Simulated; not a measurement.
# 1T-MgI₂ monolayer: electron bands

1T-MgI₂ monolayer, a = 4.132 Å in the plane. These bands were calculated with the PBE functional (a plane-wave cutoff of 420 eV and 12 × 12 × 1 k-points). Zero is the top of the valence band.

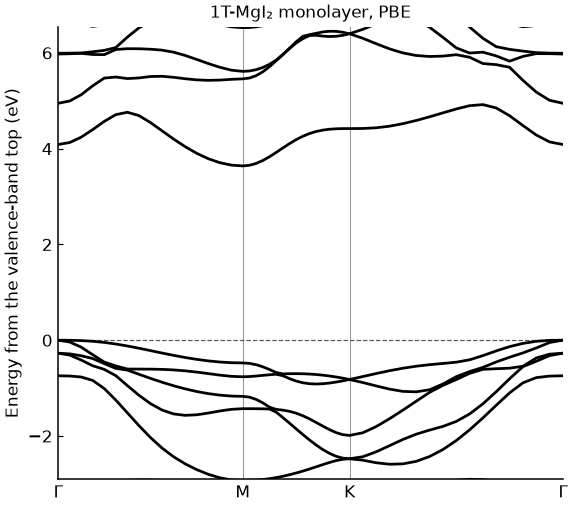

Along this path the valence-band top lies at Γ and the conduction-band bottom at M. The gap between them is 3.64 eV and indirect; the smallest vertical gap is 4.09 eV, at Γ. PBE as a rule gives too small a gap, so the measured one is probably larger. Spin–orbit coupling is left out.

The run (SCF, bands and DOS, PBE-D3(BJ), MgI2, 3 atoms, k-mesh 12×12×1, cutoff 420 eV) took 14 s on 2 threads of Arm Neoverse V2, shared host.
